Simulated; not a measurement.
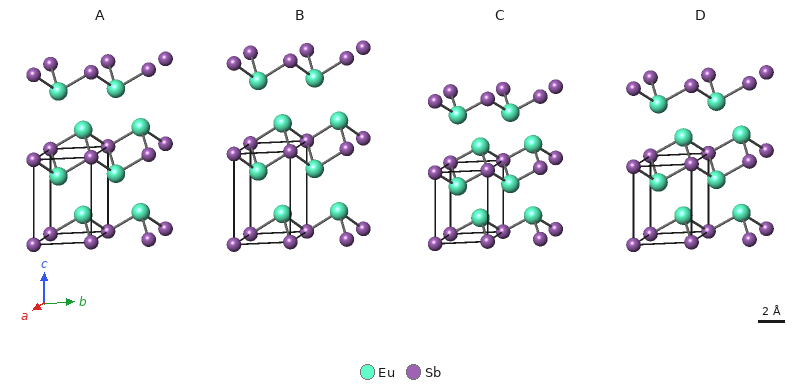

4 geometries from one relaxation of crystalline Eu2Sb (a generated structure, set up in P-3m1) (coarse preliminary run), in shuffled order. The picture is a ball-and-stick view of the cell of the calculation, repeated 1 × 2 × 2 with one cell outlined, seen slightly off an axis.

Computed with an electronic-structure code, DFT PBE, scalar-relativistic, plane waves, PAW. (plane-wave cutoff 420 eV; k-point mesh 6 × 6 × 4; occupations gaussian; smearing width 0.1 eV; collinear spin; cell and atoms relaxed; force threshold 0.04 eV/Å; at most 70 steps)

**Order the frames from highest to lowest energy.**

C, D, A, B. They are steps 0, 3, 5, 12, at +1.515 eV per cell of the calculation, +0.164 eV per cell of the calculation, +0.105 eV per cell of the calculation relative to the last. The largest moves relative to the cell, 0.065 Å, are those of Eu atoms. Sb stays in place. The volume changes by +46.1 %, with a = b 4.297 → 4.607 Å (+7.2 %), c 5.768 → 7.332 Å (+27.1 %). Some distances before and after: Eu–Sb 2.869 → 3.194 Å. Bond angles that change, for instance: Sb–Eu–Sb 97.0° → 92.3°, Eu–Sb–Eu 97.0° → 92.3°, Eu–Sb–Eu 83.0° → 87.7°. The space group stays P-3m1 (No. 164). The energy falls by 1.515 eV per cell of the calculation in 10 accepted moves (12 points after the start). Largest force component: 2.3 eV/Å at the start, 0.011 eV/Å at the end. The pressure goes from 15.61 to 0.10 GPa. At 2 points the geometry stayed and the basis and grid were re-selected for the new cell (energy shift of 50.9 meV per cell of the calculation at most each time). The run may lie on a higher electronic state than the lowest, so the end point isn't shown to be the ground-state structure. Cost: 9.4 min on 1 thread of Arm Neoverse V1 (shared host), peak memory 0.54 GiB.

Limits of the set-up: 4f states are treated without a Hubbard U.
